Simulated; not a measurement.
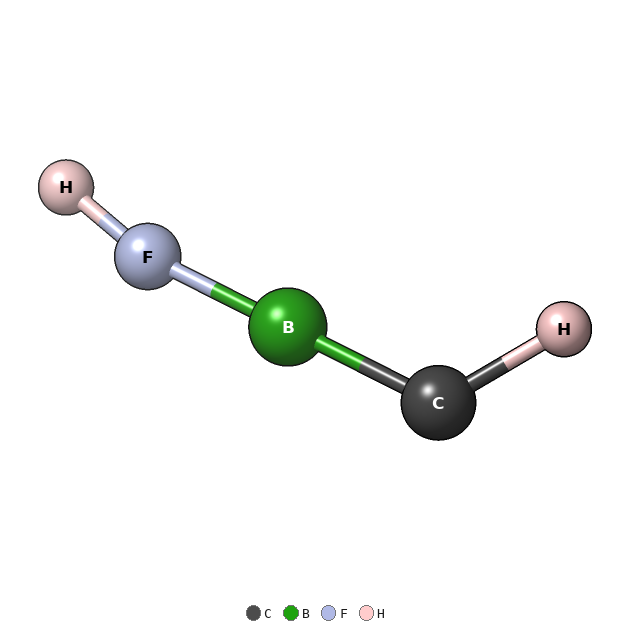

Starting geometry of the run.

Input:

```yaml
crystal:
  periodic: [false, false, false]
  atoms:
    - {symbol: C, position_ang: [-0.349261, 0.379014, -0.266750]}
    - {symbol: B, position_ang: [0.479906, -0.520806, 0.366610]}
    - {symbol: F, position_ang: [1.251182, -1.357664, 0.955568]}
    - {symbol: H, position_ang: [-0.810065, 1.200207, 0.268218]}
    - {symbol: H, position_ang: [1.722918, -1.867708, 1.543293]}
basis:
  gaussian: {orbitals: def2-SVP}
hamiltonian: {xc: pbe, dispersion: d4}
relax: {f_tol: 0.03, max_steps: 250}
```

Command:

```sh
dft run in.yaml --threads 2 --pin off --events-out ev --progress --plain --max-ram 4352MiB
```

Output (its end):

```
mean field -4453.71962258 eV, -163.6711772902 hartree, gradient 1.9e-5 eV, S^2 0.000000; 1 other end points of the search recorded, 0 dependent functions left out
the calculation of the forces begins
reference -4453.71965005 eV, -163.6711782998 hartree; 11, 11 occupied and 41, 41 virtual orbitals, 576 factors
Total energy: -4453.77093440 eV, -163.6730629649 hartree
Atom 0 at    -0.064517    -0.199338     0.690222 Å, force    -0.009865     0.003467     0.001257 eV/Å
Atom 1 at     1.181704    -0.755885     0.411292 Å, force     0.008367    -0.003229     0.000616 eV/Å
Atom 2 at     2.340640    -1.273295     0.153499 Å, force    -0.002481     0.001122    -0.000951 eV/Å
Atom 3 at    -0.481958     0.618098     0.083031 Å, force     0.002092    -0.002351     0.001319 eV/Å
Atom 4 at    -0.681189    -0.556538     1.528895 Å, force     0.001888     0.000991    -0.002241 eV/Å
Dipole moment:     0.074506    -0.033392    -0.016831 e Å
```

Timing: the run behind this (5 atoms in its input) needed 14 s (wall time) on 2 threads of Intel Xeon Platinum 8488C. The host was shared with other jobs. The program was a development build.
